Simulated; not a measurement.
**GdB (rocksalt): the equilibrium volume**

At what volume is GdB (rocksalt) free of pressure? The start comes from a prototype table, not from a measured structure.

Program: an electronic-structure code. Level of theory: DFT PBE+U (U_eff = 6 eV on Gd 4f), scalar-relativistic, plane waves, PAW. These are calculated values, not measurements.

2 further runs of the same task are left out: 1 that didn't finish, 1 set aside as unsound or not needed. Runs told in other sessions of the task aren't counted.

### 1 The starting structure

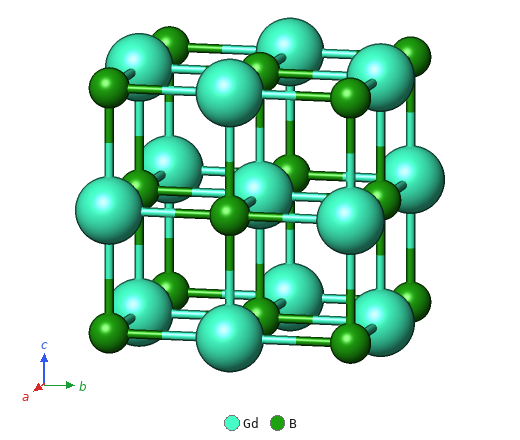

The starting structure, seen slightly off an axis (gadolinium teal, boron green). Atoms on the faces are drawn again on the opposite ones. The cell drawn here is the conventional one.

Structure file:

```
Gd B
1.0
     0.00000    2.63882    2.63882
     2.63882    0.00000    2.63882
     2.63882    2.63882    0.00000
Gd B
1 1
Cartesian
  2.6388 2.6388 2.6388
  0.0000 0.0000 0.0000
```

Starting moments: Gd 7.00 μB.

### 2 Seeding the open shells on a coarse mesh

Input file input.yaml:

```yaml
crystal:
  lattice:
    - [0.0, 2.638816044, 2.638816044]
    - [2.638816044, 0.0, 2.638816044]
    - [2.638816044, 2.638816044, 0.0]
  atoms:
    - { symbol: Gd, position: [0.5, 0.5, 0.5], spin: 7.0 }
    - { symbol: B, position: [0.0, 0.0, 0.0] }
basis:
  ecutwfc: 420
  ecutrho_ratio: 4
kpoints:
  mp_grid: { grid: [5, 5, 5] }
hamiltonian:
  xc: pbe
  hubbard: { sites: [{ species: Gd, l: f, u_eff: 6.0 }] }
scf:
  occupations: { method: gaussian, width: 0.05 }
output:
  forces: true
  stress: true
  eigenvalues: true
  populations: true
  hubbard: { sites: [{ species: Gd, l: f }] }
magnetization:
  spin_polarized: true
```

Command:

```sh
$ dft run input.yaml --threads 2 --pin off --max-ram 2662MiB --backend cpu --events-out ev --progress --plain --runs-dir out
```

What it wrote:

```text
Warning: RAYON_NUM_THREADS=2 ignored (pool sized by the plan → 2); use --threads N
Gd: projections on atomic orbitals take those of the free atom [Kr 4d10] 4f7 5s2 5p6 5d1 6s2, of charge +0.00 (hamiltonian.pseudopotentials.projection_atoms); the dataset's partial waves leave at most 2.5e-4 of an orbital's norm unspanned inside its sphere
B: projections on atomic orbitals take those of the free atom [He] 2s2 2p1, of charge +0.00 (hamiltonian.pseudopotentials.projection_atoms); the dataset's partial waves leave at most 3.0e-9 of an orbital's norm unspanned inside its sphere
Engine: dft, aarch64-unknown-linux-gnu
Pseudopotentials: kind: paw
Pseudopotential: Gd, paw, valence charge 18, recommended cutoff 420 eV (normal), Gd.paw
Pseudopotential: B, paw, valence charge 3, recommended cutoff 420 eV (normal), B.paw
Functional definition: PBE
  parameter kappa = 0.804
  parameter beta = 0.06672455060314922
  exchange = pbe_x(kappa = kappa, mu = beta*pi^2/3)
  correlation = pbe_c(beta = beta)
Crystal: 2 atoms, lattice volume = 36.750 Å³
Basis set: ecut = 420 eV, 725 PW (Γ), exchange–correlation on 50×50×50 points (8 copies of the dense FFT grid, shifted against one another)
Bands: 18, of which v1, the nominal top of the filled ones, is band 11 counted from 1 (10 counted from 0)
Symmetry: 48 space group operations
Space group: Fm-3m (ITA 225), of the structure as read, at distance tolerance 3.3e-5 Å
Magnetic group: BNS 225.116 (UNI 1618), of the structure as read, at distance tolerance 3.3e-5 Å
k-points: 10 of 125
Non-local potential: Gd, projectors of the file, l = 0: 3, l = 1: 2, l = 2: 2, l = 3: 3
Non-local potential: B, projectors of the file, l = 0: 2, l = 1: 2, l = 2: 1
PAW form: soft (Blöchl's): semilocal exchange-correlation on the pseudo side does not see the compensation charge
PAW one-centre angular grid: Gd, 590 points (default); XC on 64 Gauss nodes
PAW one-centre angular grid: B, 110 points (default); XC on 64 Gauss nodes
Initial density: superposition of atomic densities (chi_scale 0.1, normalization cell, long waves kept (reshape's long-wave potential 0.00 eV rms))
Starting moments: Σ|m| = 7 μB on 1 of 2 sites
Initial wavefunctions: pseudopotential atomic-orbital guess
Functional: x = pbe(κ = 0.804, μ = 0.2195149727645171), c = pbe(β = 0.06672455060314922)
SCF iter   1: F=—  HF=-9486.232998 eV  |F-HF|=—  |Δ(HF+E_count)|=         —  Δρ=5.97e-2 (↑2.52e-2 ↓5.97e-2)  dr2=1.82e0  dr2_m=3.73e-1  M=7.694 μB ∫|m|=7.694 μB  β_m=0.30  ethr=3.10e-3  ⟨swp⟩=5.7  Hψ=1501  notcnv=0
Mixer restart at iter 1: flushing history
preconditioner: auto → none  [insulator: Δε(μ)=0.072 eV  Ē_g=13.289 eV  σ=0.050 eV  W_gap=0.69  n_scr=14 (ndim 8)  ℏωp=26.7 eV  f_vac=0.000  D(μ)=3.57/eV (n_scr^D=58)  ε∞_Penn≈5.0]
SCF iter   2: F=—  HF=-9486.512242 eV  |F-HF|=—  |Δ(HF+E_count)|=   2.79e-1  Δρ=3.82e-2 (↑2.03e-2 ↓3.82e-2)  dr2=1.38e-1  dr2_m=2.57e-1  M=7.823 μB ∫|m|=7.823 μB  β_m=0.44  ethr=3.10e-3  ⟨swp⟩=3.4  Hψ=895  notcnv=0  defer=21
SCF iter   3: F=—  HF=-9487.036660 eV  |F-HF|=—  |Δ(HF+E_count)|=         —  Δρ=1.89e-2 (↑8.24e-3 ↓1.89e-2)  dr2=5.03e-2  dr2_m=5.41e-2  M=7.832 μB ∫|m|=7.832 μB  β_m=0.44  ethr=6.55e-4  ⟨swp⟩=2.2  Hψ=592  notcnv=0  defer=20
Mixer restart at iter 3: flushing history
SCF iter   4: F=—  HF=-9487.157633 eV  |F-HF|=—  |Δ(HF+E_count)|=   1.21e-1  Δρ=1.05e-2 (↑6.88e-3 ↓1.05e-2)  dr2=5.55e-3  dr2_m=2.26e-2  M=7.832 μB ∫|m|=7.832 μB  β_m=0.72  ethr=2.40e-4  ⟨swp⟩=3.1  Hψ=742  notcnv=0  defer=20
SCF iter   5: F=—  HF=-9487.239088 eV  |F-HF|=—  |Δ(HF+E_count)|=   8.15e-2  Δρ=4.77e-3 (↑4.77e-3 ↓3.40e-3)  dr2=3.78e-2  dr2_m=2.13e-4  M=7.832 μB ∫|m|=7.832 μB  β_m=0.56  ethr=2.64e-5  ⟨swp⟩=3.0  Hψ=852  notcnv=0  defer=20
SCF iter   6: F=—  HF=-9487.225983 eV  |F-HF|=—  |Δ(HF+E_count)|=   1.31e-2  Δρ=1.97e-4 (↑1.97e-4 ↓1.53e-4)  dr2=3.77e-6  dr2_m=7.20e-6  M=7.832 μB ∫|m|=7.832 μB  β_m=0.76  ethr=2.64e-5  ⟨swp⟩=2.9  Hψ=789  notcnv=0  defer=20
SCF iter   7: F=—  HF=-9487.226060 eV  |F-HF|=—  |Δ(HF+E_count)|=   7.65e-5  Δρ=7.14e-5 (↑6.24e-5 ↓7.14e-5)  dr2=8.67e-7  dr2_m=9.72e-7  M=7.832 μB ∫|m|=7.832 μB  β_m=0.88  ethr=1.79e-8  ⟨swp⟩=2.8  Hψ=682  notcnv=0  defer=20
SCF iter   8: F=—  HF=-9487.226067 eV  |F-HF|=—  |Δ(HF+E_count)|=   7.56e-6  Δρ=2.59e-5 (↑2.11e-5 ↓2.59e-5)  dr2=7.62e-7  dr2_m=6.59e-8  M=7.832 μB ∫|m|=7.832 μB  β_m=0.75  ethr=4.13e-9  ⟨swp⟩=2.0  Hψ=568  notcnv=0  defer=20
SCF iter   9: F=-9487.226067 eV  HF=-9487.226067 eV  |F-HF|=6.54e-8  |Δ(HF+E_count)|=   1.38e-7  Δρ=9.57e-6 (↑9.57e-6 ↓9.11e-6)  dr2=1.17e-8  dr2_m=2.35e-8  M=7.832 μB ∫|m|=7.832 μB  ethr=4.76e-10  ⟨swp⟩=7.0  Hψ=1815  notcnv=0
SCF 1 converged in 9 iterations: F = -9487.226067 eV  dr2 = 1.17e-8
SCF converged after 9 iterations
Magnetization: 7.8320 μB (14.4160 up, 6.5840 down)
Absolute magnetization: 7.8323 μB (∫|ρ↑−ρ↓|, with the PAW one-centre terms)
Spin contamination: 0.0068 ħ² per cell (⟨S²⟩ above its minimum at these occupations)
Per-site moments (μB) at R_I (Å): [(7.0910465525519655, 1.08851161815), (0.2291639256987929, 1.08851161815)]
Free energy (F): -9487.226067 eV
Harris-Foulkes:  -9487.226067 eV  (|F-HF|=6.54e-8)
Internal energy: -9487.223066 eV  (E = F + TS)
E sigma→0 (E₀):  -9487.224567 eV
Entropy (-TS):   -0.003001 eV (-1.501 meV/atom)
Fermi energy:    12.086695 eV
--- Per-component energies (eV) ---
  E_band       = -14.759941
  E_kinetic    = 451.428613
  E_local      = -2054.588537  (includes V_loc(G=0)·N_el)
  E_nonlocal   = 296.948386
  E_hartree    = 853.713172
  E_xc         = -266.303569
  E_vxc        = -292.215447  (∫ρ·V_xc dr)
  E_hubbard    = 0.075797  (on-site DFT+U / exact-exchange correction)
  E_vhub       = -20.858008  (the Hubbard potential's part of the band-sum identity)
  E_paw        = -6525.113927  (= ΣΔE_a)
  E_vpaw       = -102.904718  (= ΣTr[D̂ρ^β])
  E_aug_tail   = -0.000002  (compensation charges beyond the density's cutoff)
  E_ewald      = -2243.382999
  E_smearing   = -0.003001  (= −TS)
  E_closure    = 0.000000  (closes the sum)
  Σ components = -9487.226067   (vs F -9487.226067, Δ=0.00e0)
--- Forces (eV/Å), atoms counted from 1 ---
  atom   1  Gd     0.00000000    -0.00000000    -0.00000000
  atom   2  B     -0.00000000     0.00000000     0.00000000
  max |Σ_I F_I| component: 8.27e-29 eV/Å
--- Stress (GPa, compression-positive) ---
        5.626187      -0.000000      -0.000000
        0.000000       5.626187      -0.000000
        0.000000       0.000000       5.626187
  P = ⅓ Tr σ = 5.6262 GPa (56.262 kbar)
--- Band table (eV; the first three rows and the last of 20) ---
  k-point 0 ↑: bands = ["-31.9435", "-9.1243", "-9.1243", "-9.1243", "4.2450", "5.2756", "5.2947", "5.2947", "5.2947", "5.4298", "5.4298", "5.4298", "14.1049", "14.1049", "14.1049", "14.7012", "14.7012", "14.7012"]
  k-point 1 ↑: bands = ["-31.9286", "-9.3437", "-9.1457", "-9.1457", "4.9402", "5.3024", "5.3282", "5.3282", "5.3833", "5.3976", "5.3976", "5.4311", "11.8478", "12.4796", "12.4796", "15.0940", "15.0940", "15.6368"]
  k-point 2 ↑: bands = ["-31.9045", "-9.6752", "-9.1800", "-9.1800", "5.1663", "5.3380", "5.3380", "5.3522", "5.4001", "5.4001", "5.4334", "6.9860", "9.3355", "11.1373", "11.1373", "16.9173", "16.9173", "16.9717"]
  k-point 9 ↓: bands = ["-28.7096", "-7.2895", "-7.1117", "-6.9474", "7.1017", "11.1109", "12.1052", "12.2803", "15.6260", "16.3983", "16.6236", "16.6377", "16.6990", "16.7491", "16.8101", "17.4475", "18.3813", "19.7527"]
Occupation matrices written to <dir>
--- Löwdin populations: 2 sites ---
  site symbol       q [e]    m [muB]
     0     Gd     17.5513     7.4925
     1      B      3.4301     0.3348
  spilling = 0.000886 (of n_electrons = 21.000000)
--- Occupation matrices: 1 shell (run DFT+U table (all-electron-ortho-atomic); ε = 2.95e-3) ---
  Gd0 f_4F: site group Oh (m-3m)
  Gd0 f_4F up     Tr n = 6.9890  λ = 0.998 0.998 0.998 0.999 0.999 0.999 1.000  [7× z3 0.14 (T1u 0.43) T1u(0.43)]
  Gd0 f_4F dn     Tr n = 0.0143  λ = 0.000 0.001 0.001 0.001 0.003 0.003 0.003  [7× z3 0.14 (T1u 0.43) T1u(0.43)]
  Tr n, λ and their labels are of the run-group-symmetrised matrices; stabiliser: 48 of 96 elements of G0×{1,Θ} (closed), max defect 3.9e-15 at τ = 6.2e-4
```

Run time: 1.5 s. Hardware: 2 threads of Arm Neoverse V2, shared host; peak memory 0.34 GiB.

This gives: volume 18.375 Å³/atom, pressure 5.63 GPa, a metal on this mesh, spin moments in the atoms' spheres Gd 7.09; B 0.23 μB.

### 3 The same volume on a finer mesh

Edit input.yaml of step 2 so:

```diff
@@ -12,3 +12,3 @@
 kpoints:
-  mp_grid: { grid: [5, 5, 5] }
+  mp_grid: { grid: [10, 10, 10] }
 hamiltonian:
@@ -18,2 +18,3 @@
   occupations: { method: gaussian, width: 0.05 }
+  lower_state_search: "off"
 output:
@@ -26 +27,7 @@
   spin_polarized: true
+checkpoint:
+  read: start.run
+  write: ck
+  compress: false
+  write_wavefunctions: false
+  write_every: 100000
```

start.run holds the state that an earlier run reached from these same starting moments.

Command:

```sh
$ dft run input.yaml --threads 2 --pin off --max-ram 2662MiB --backend cpu --events-out ev --progress --plain --runs-dir out
```

What it wrote:

```text
Warning: RAYON_NUM_THREADS=2 ignored (pool sized by the plan → 2); use --threads N
Gd: projections on atomic orbitals take those of the free atom [Kr 4d10] 4f7 5s2 5p6 5d1 6s2, of charge +0.00 (hamiltonian.pseudopotentials.projection_atoms); the dataset's partial waves leave at most 2.5e-4 of an orbital's norm unspanned inside its sphere
B: projections on atomic orbitals take those of the free atom [He] 2s2 2p1, of charge +0.00 (hamiltonian.pseudopotentials.projection_atoms); the dataset's partial waves leave at most 3.0e-9 of an orbital's norm unspanned inside its sphere
Engine: dft, aarch64-unknown-linux-gnu
Pseudopotentials: kind: paw
Pseudopotential: Gd, paw, valence charge 18, recommended cutoff 420 eV (normal), Gd.paw
Pseudopotential: B, paw, valence charge 3, recommended cutoff 420 eV (normal), B.paw
Functional definition: PBE
  parameter kappa = 0.804
  parameter beta = 0.06672455060314922
  exchange = pbe_x(kappa = kappa, mu = beta*pi^2/3)
  correlation = pbe_c(beta = beta)
Crystal: 2 atoms, lattice volume = 36.750 Å³
Basis set: ecut = 420 eV, 725 PW (Γ), exchange–correlation on 50×50×50 points (8 copies of the dense FFT grid, shifted against one another)
Bands: 18, of which v1, the nominal top of the filled ones, is band 11 counted from 1 (10 counted from 0)
Symmetry: 48 space group operations
Space group: Fm-3m (ITA 225), of the structure as read, at distance tolerance 3.3e-5 Å
Magnetic group: BNS 225.116 (UNI 1618), of the structure as read, at distance tolerance 3.3e-5 Å
k-points: 47 of 1000
Non-local potential: Gd, projectors of the file, l = 0: 3, l = 1: 2, l = 2: 2, l = 3: 3
Non-local potential: B, projectors of the file, l = 0: 2, l = 1: 2, l = 2: 1
PAW form: soft (Blöchl's): semilocal exchange-correlation on the pseudo side does not see the compensation charge
PAW one-centre angular grid: Gd, 590 points (default); XC on 64 Gauss nodes
PAW one-centre angular grid: B, 110 points (default); XC on 64 Gauss nodes
Initial density: read from a saved state, or passed on in memory by an earlier SCF of this step, an earlier step, the calling program or the single point that the run made first
Stability of the state it starts from, as read at its close in the collinear treatment: not read negative (Ritz values of 1 − χ₀K, real part plus size of imaginary part, from 0.79 to 0.95, by its mixing steps under the symmetry group of the SCF that read it); its run was given moments
Starting moments: Σ|m| = 7 μB on 1 of 2 sites; this step starts from the density that it was given
Initial wavefunctions: pseudopotential atomic-orbital guess
Functional: x = pbe(κ = 0.804, μ = 0.2195149727645171), c = pbe(β = 0.06672455060314922)
iter 1 solved again at ethr=1.79e-6 eV; its pass at ethr=3.10e-3 eV (dr2=3.75e-4 eV) is discarded
SCF iter   1: F=—  HF=-9487.204436 eV  |F-HF|=—  |Δ(HF+E_count)|=         —  Δρ=3.38e-3 (↑3.38e-3 ↓2.85e-3)  dr2=4.00e-4  dr2_m=3.23e-3  M=7.990 μB ∫|m|=7.990 μB  β_m=0.30  ethr=1.79e-6  ⟨swp⟩=2.1  Hψ=10785  notcnv=0
preconditioner: auto → Kerker (q_TF=auto, 2.485 Å⁻¹)  [metal: Δε(μ)=0.001 eV  Ē_g=13.925 eV  σ=0.050 eV  W_gap=0.01  n_scr=14 (ndim 8)  ℏωp=26.7 eV  f_vac=0.000  D(μ)=4.28/eV (n_scr^D=58)]
spin=Collinear: Kerker preconditioning applied to the charge; magnetization (m = ρ↑ − ρ↓) channel mixes plain (no charge-response kernel on spin).
SCF iter   2: F=—  HF=-9487.207118 eV  |F-HF|=—  |Δ(HF+E_count)|=   2.68e-3  Δρ=2.96e-3 (↑2.96e-3 ↓2.58e-3)  dr2=2.02e-4  dr2_m=2.56e-3  M=8.021 μB ∫|m|=8.021 μB  β_m=0.34  ethr=1.79e-6  ⟨swp⟩=2.6  Hψ=2432  notcnv=0
SCF iter   3: F=—  HF=-9487.213727 eV  |F-HF|=—  |Δ(HF+E_count)|=   6.61e-3  Δρ=1.63e-3 (↑1.59e-3 ↓1.63e-3)  dr2=2.10e-5  dr2_m=8.66e-4  M=8.132 μB ∫|m|=8.132 μB  β_m=0.68  ethr=9.60e-7  ⟨swp⟩=2.7  Hψ=3201  notcnv=0
SCF iter   4: F=—  HF=-9487.217235 eV  |F-HF|=—  |Δ(HF+E_count)|=   3.51e-3  Δρ=4.05e-4 (↑3.59e-4 ↓4.05e-4)  dr2=3.15e-5  dr2_m=3.74e-5  M=8.253 μB ∫|m|=8.253 μB  β_m=0.71  ethr=9.99e-8  ⟨swp⟩=4.0  Hψ=3546  notcnv=0
SCF iter   5: F=—  HF=-9487.217413 eV  |F-HF|=—  |Δ(HF+E_count)|=   1.78e-4  Δρ=1.98e-4 (↑1.06e-4 ↓1.98e-4)  dr2=1.04e-5  dr2_m=6.06e-6  M=8.258 μB ∫|m|=8.258 μB  β_m=0.86  ethr=9.99e-8  ⟨swp⟩=2.4  Hψ=2974  notcnv=0
SCF iter   6: F=—  HF=-9487.217454 eV  |F-HF|=—  |Δ(HF+E_count)|=   4.04e-5  Δρ=8.95e-5 (↑6.60e-5 ↓8.95e-5)  dr2=2.32e-6  dr2_m=1.40e-6  M=8.260 μB ∫|m|=8.260 μB  β_m=0.91  ethr=4.95e-8  ⟨swp⟩=2.3  Hψ=2740  notcnv=0
SCF iter   7: F=—  HF=-9487.217465 eV  |F-HF|=—  |Δ(HF+E_count)|=   1.13e-5  Δρ=2.83e-5 (↑2.30e-5 ↓2.83e-5)  dr2=3.63e-7  dr2_m=1.53e-7  M=8.261 μB ∫|m|=8.261 μB  β_m=0.96  ethr=1.11e-8  ⟨swp⟩=2.4  Hψ=2723  notcnv=0
SCF iter   8: F=—  HF=-9487.217466 eV  |F-HF|=—  |Δ(HF+E_count)|=   7.70e-7  Δρ=2.55e-5 (↑2.52e-5 ↓2.55e-5)  dr2=1.03e-9  dr2_m=2.16e-7  M=8.262 μB ∫|m|=8.262 μB  β_m=0.98  ethr=4.76e-10  ⟨swp⟩=3.2  Hψ=6947  notcnv=0
SCF iter   9: F=—  HF=-9487.217466 eV  |F-HF|=—  |Δ(HF+E_count)|=   1.57e-7  Δρ=1.96e-5 (↑1.96e-5 ↓1.89e-5)  dr2=8.79e-9  dr2_m=1.23e-7  M=8.261 μB ∫|m|=8.261 μB  β_m=0.83  ethr=4.89e-12  ⟨swp⟩=5.8  Hψ=7189  notcnv=0
SCF iter  10: F=-9487.217466 eV  HF=-9487.217466 eV  |F-HF|=3.38e-8  |Δ(HF+E_count)|=   2.08e-7  Δρ=8.29e-6 (↑8.29e-6 ↓7.86e-6)  dr2=1.89e-9  dr2_m=2.16e-8  M=8.261 μB ∫|m|=8.261 μB  ethr=4.89e-12  ⟨swp⟩=3.9  Hψ=4408  notcnv=0
SCF 1 converged in 10 iterations: F = -9487.217466 eV  dr2 = 1.89e-9
SCF converged after 10 iterations
Magnetization: 8.2613 μB (14.6307 up, 6.3693 down)
Absolute magnetization: 8.2615 μB (∫|ρ↑−ρ↓|, with the PAW one-centre terms)
Spin contamination: 0.0048 ħ² per cell (⟨S²⟩ above its minimum at these occupations)
Per-site moments (μB) at R_I (Å): [(7.16286253472755, 1.08851161815), (0.4312584500726305, 1.08851161815)]
Free energy (F): -9487.217466 eV
Harris-Foulkes:  -9487.217466 eV  (|F-HF|=3.38e-8)
Internal energy: -9487.213921 eV  (E = F + TS)
E sigma→0 (E₀):  -9487.215693 eV
Entropy (-TS):   -0.003546 eV (-1.773 meV/atom)
Fermi energy:    12.181079 eV
--- Per-component energies (eV) ---
  E_band       = -14.646561
  E_kinetic    = 451.808037
  E_local      = -2054.954089  (includes V_loc(G=0)·N_el)
  E_nonlocal   = 296.949929
  E_hartree    = 853.939689
  E_xc         = -266.484587
  E_vxc        = -292.463355  (∫ρ·V_xc dr)
  E_hubbard    = 0.069785  (on-site DFT+U / exact-exchange correction)
  E_vhub       = -20.868854  (the Hubbard potential's part of the band-sum identity)
  E_paw        = -6525.159683  (= ΣΔE_a)
  E_vpaw       = -102.996839  (= ΣTr[D̂ρ^β])
  E_aug_tail   = -0.000002  (compensation charges beyond the density's cutoff)
  E_ewald      = -2243.382999
  E_smearing   = -0.003546  (= −TS)
  E_closure    = -0.000000  (closes the sum)
  Σ components = -9487.217466   (vs F -9487.217466, Δ=0.00e0)
--- Forces (eV/Å), atoms counted from 1 ---
  atom   1  Gd     0.00000000     0.00000000    -0.00000000
  atom   2  B     -0.00000000     0.00000000     0.00000000
  max |Σ_I F_I| component: 6.65e-29 eV/Å
--- Stress (GPa, compression-positive) ---
        6.101487       0.000000       0.000000
        0.000000       6.101487       0.000000
        0.000000      -0.000000       6.101487
  P = ⅓ Tr σ = 6.1015 GPa (61.015 kbar)
--- Band table (eV; the first three rows and the last of 94) ---
  k-point 0 ↑: bands = ["-31.9542", "-9.1451", "-9.1451", "-9.1451", "4.1297", "5.2807", "5.2910", "5.2910", "5.2910", "5.4318", "5.4318", "5.4318", "14.0545", "14.0545", "14.0545", "14.5627", "14.5627", "14.5627"]
  k-point 1 ↑: bands = ["-31.9501", "-9.2075", "-9.1511", "-9.1511", "4.3307", "5.2874", "5.2967", "5.3004", "5.3004", "5.4224", "5.4224", "5.4321", "13.0899", "13.4328", "13.4328", "14.4727", "14.4727", "15.1139"]
  k-point 2 ↑: bands = ["-31.9392", "-9.3664", "-9.1665", "-9.1665", "4.8429", "5.3068", "5.3253", "5.3253", "5.3616", "5.3992", "5.3992", "5.4331", "11.7548", "12.3694", "12.3694", "15.0388", "15.0388", "15.5544"]
  k-point 46 ↓: bands = ["-28.6691", "-7.2176", "-7.0929", "-6.9644", "7.1382", "11.9756", "12.2008", "12.2462", "15.6828", "16.3862", "16.6598", "16.6778", "16.7217", "16.7616", "16.8416", "17.5341", "18.4364", "19.9595"]
Occupation matrices written to <dir>
--- Löwdin populations: 2 sites ---
  site symbol       q [e]    m [muB]
     0     Gd     17.5456     7.6774
     1      B      3.4360     0.5790
  spilling = 0.000875 (of n_electrons = 21.000000)
--- Occupation matrices: 1 shell (run DFT+U table (all-electron-ortho-atomic); ε = 1.03e-4) ---
  Gd0 f_4F: site group Oh (m-3m)
  Gd0 f_4F up     Tr n = 6.9897  λ = 0.998 0.998 0.998 0.999 0.999 0.999 1.000  [3× z3 0.33 (T1u 1.00) T1u(1.00) | 3× z(x2-y2) 0.33 (T2u 1.00) T2u(1.00) | xyz 1.00 (A2u 1.00) A2u(1.00)]
  Gd0 f_4F dn     Tr n = 0.0131  λ = 0.000 0.001 0.001 0.001 0.003 0.003 0.003  [xyz 1.00 (A2u 1.00) A2u(1.00) | 3× z(x2-y2) 0.33 (T2u 1.00) T2u(1.00) | 3× z3 0.33 (T1u 1.00) T1u(1.00)]
  Tr n, λ and their labels are of the run-group-symmetrised matrices; stabiliser: 48 of 96 elements of G0×{1,Θ} (closed), max defect 4.0e-15 at τ = 2.2e-5
```

It took 3.2 s on 2 threads of Arm Neoverse V2, shared host; peak memory 0.36 GiB.

In short: volume 18.375 Å³/atom, pressure 6.10 GPa, metallic, spin moments in the atoms' spheres Gd 7.16; B 0.43 μB.

[end of part 1 of 4]
